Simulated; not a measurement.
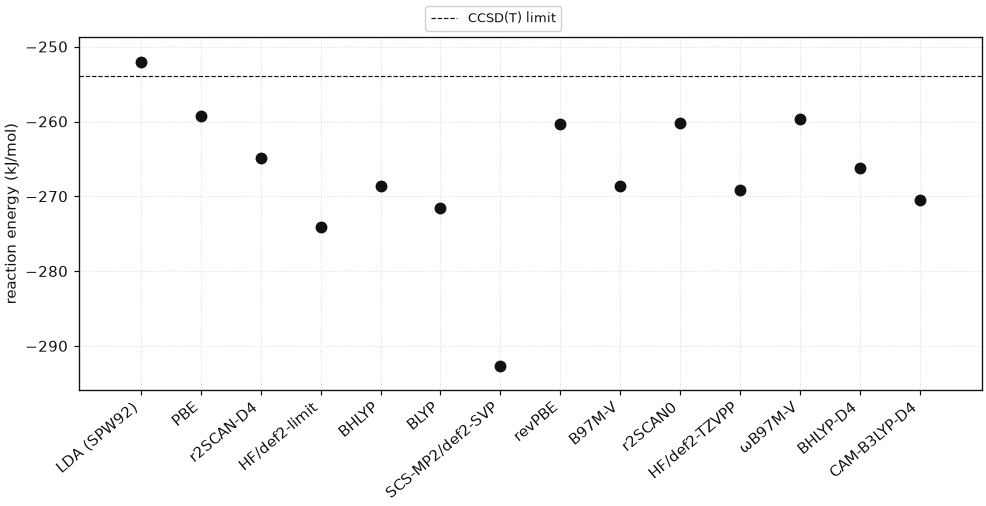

Electronic reaction energy of CH₃ClFY ([CH3][Y]([F])[Cl]) + HF (F) → YClF₂ ([F][Y]([F])[Cl]) + CH₄ (C) (SMILES in brackets) at several levels (functionals in def2-TZVPP unless a basis is named), isolated molecules at PBE0-D4 triple-zeta geometries, minima by their frequencies, no zero-point or thermal terms. The line is frozen-core CCSD(T) at the basis limit (MP2 extrapolated from triple and quadruple zeta, plus CCSD(T) less MP2 in a smaller set). No dispersion term is added to PBE, BHLYP, BLYP, revPBE and r2SCAN0. The distance of SCS-MP2/def2-SVP to the limit includes basis error. Core potentials past Kr. The limit lies 4.1 kJ/mol from CCSD(T)/def2-TZVPP, so the line itself is uncertain by a part of that.

**Which level comes closest to the line (CCSD(T) limit), and which misses most?**

Closest LDA (SPW92) (−252.0 kJ/mol), against −253.9 kJ/mol; farthest SCS-MP2/def2-SVP (−292.6 kJ/mol).

**What do zero-point energy and temperature add?**

Zero-point change 10.0 kJ/mol; at 298.15 K and 1 bar the CCSD(T) limit plus thermal terms gives an enthalpy of reaction of −247.1 and a free energy of −236.3 kJ/mol (harmonic PBE0-D4 modes, ideal gas).

Known limits of this run: outer-core shells are correlated without core-valence functions, which makes the correlated values less sure.
